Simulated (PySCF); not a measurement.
# C4H12Si (SMILES C[Si](C)(C)C): what the fields show

Input file:

```
{"job": {"xc": "PBE0", "basis": {"default": "pcJ-1", "Si": "us-pcJ-1"}, "rel": "so", "kind": "hnmr"}, "charge": 0, "multiplicity": 1}
C     -0.406572    -1.213421    -1.419378
Si    -0.001168    -0.000673    -0.001754
C      0.008130     1.785545    -0.675355
C     -1.319794    -0.154927     1.370252
C      1.716091    -0.415535     0.721562
H     -1.379676    -1.003559    -1.853159
H     -0.418731    -2.241638    -1.070248
H      0.327027    -1.147965    -2.217335
H      0.242457     2.501867     0.106393
H     -0.958122     2.057909    -1.089187
H      0.746490     1.907664    -1.462097
H     -2.312057     0.075313     0.994143
H     -1.350945    -1.160472     1.779082
H     -1.116988     0.525824     2.191677
H      1.746276    -1.426357     1.117085
H      2.493128    -0.336762    -0.032799
H      1.977455     0.259220     1.531210
```

Run with:

```sh
OMP_NUM_THREADS=1 python heavy_run.py task.json out
```

Geometry: GFN2-xTB.

Method: PBE0/pcJ-1 Si:us-pcJ-1, SCF density, gas phase, X2C (PySCF).

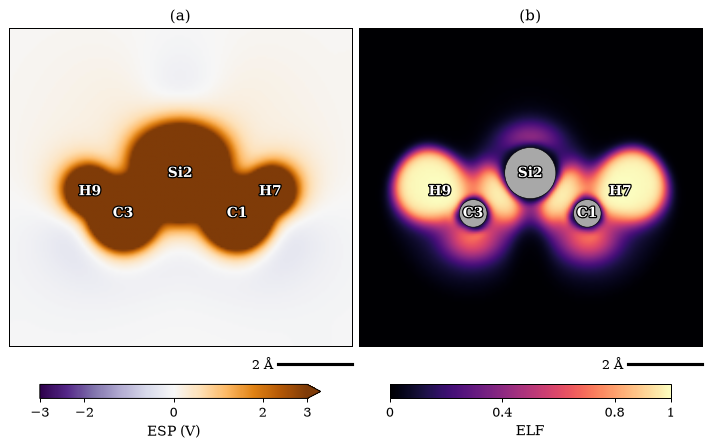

Figure 1. (a) electrostatic potential; (b) electron localisation function on the plane of atoms Si2, C3 and H9. Grey discs cover the atomic cores in the ELF map.

**What do the fields say about this system?**

- Atoms in the plane: C, Si and H.
- C–Si (1.91 Å): the ELF peaks at about 0.95 between the atoms; a covalent bond.
- C–H (1.09 Å): the ELF climbs to about 1 towards the hydrogen, as it does in any bond to H (an ordinary covalent bond to hydrogen).
- Outside the dense part of the molecule the potential is most negative (−0.3 V) near C1 and C3.

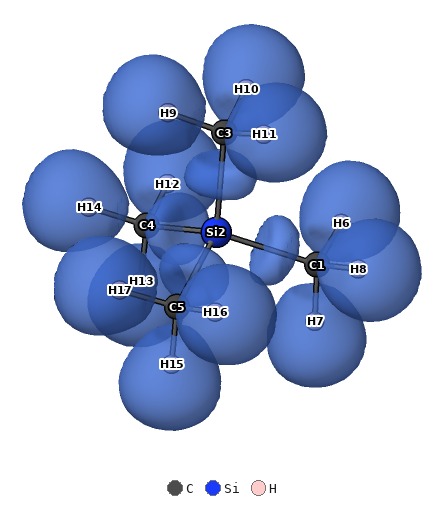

Figure 2. Isosurface of the ELF at 0.8 (blue), seen across its widest extent. Core shells and regions of very low density are left out.

**Describe the localisation domains.**

At this value the surface marks out four regions between bonded C–Si atoms (shared pairs) and twelve regions around hydrogen nuclei.

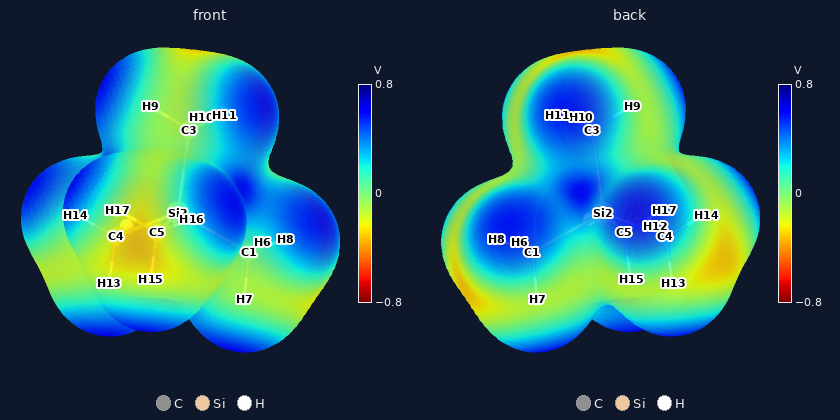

Figure 3. The electrostatic potential painted on the density surface at 0.002 e/bohr³, seen from the front and from behind; the colour scale runs from red (negative) to blue (positive).

**Where is the surface potential most negative and most positive?**

The most negative region (about −0.3 V) lies over C1, C3, C4 and C5, the most positive (about +0.6 V) over the H and Si atoms.

**What dipole moment does the calculation give?**

Its dipole moment is zero.

The PBE0/pcJ-1 Si:us-pcJ-1 NMR shielding run behind this (17 atoms in its input) took 98 s on one thread of AMD EPYC 7R43, with a peak memory of 1.5 GiB. The host was shared with other jobs, which can slow a run.
